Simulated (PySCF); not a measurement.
BeS

```xyz
2

Be    0.0000    0.0000   -1.3691
S     0.0000    0.0000    0.3859
```

Method: PySCF, PBE0/jorge-DZP-DKH, spin-free X2C-1e, Gaussian nucleus, at a bond length of 1.755 Å.

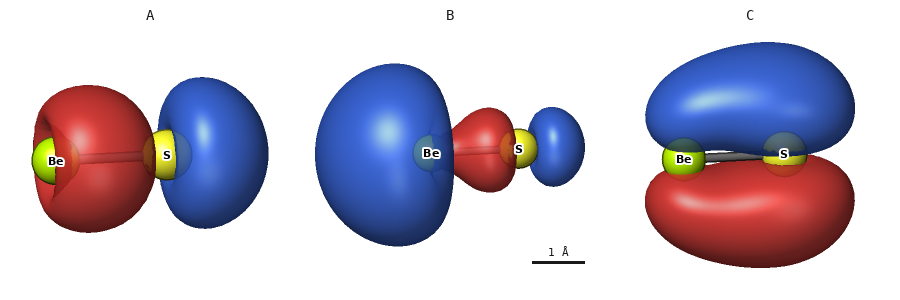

Figure 1. Three frontier orbitals, each drawn at the value that holds 80 % of its norm (blue and red are the two phases), in no order; of a degenerate pair one member is drawn.

Question: Name the orbitals and rank them from lowest to highest energy.

Answer: Orbital A: σ, occupied, −8.62 eV; mainly on S (70 %).
Orbital C: π, occupied, −6.78 eV; mainly on S (75 %).
Orbital B: σ, empty, −3.96 eV; mainly on Be (90 %).

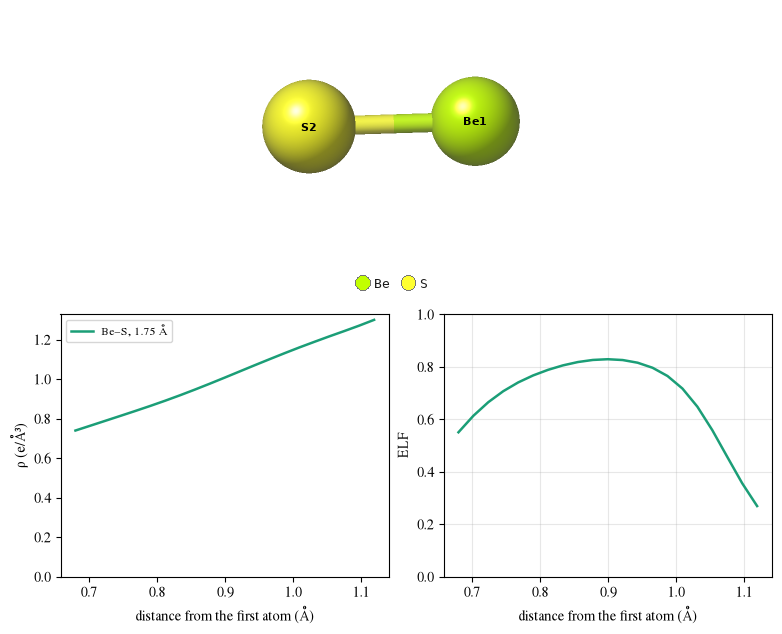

Figure 2. Total electron density and ELF along straight lines between neighbouring atoms. The curves leave out the atomic cores. The structure is drawn too.

Question: What can be read from the curves?

Answer: Be–S (1.75 Å): ρ is about 0.98 e/Å³ halfway; the ELF peaks at about 0.85 in the valence shell of S, 0.9 Å from its nucleus, and is about 0.85 at the midpoint.
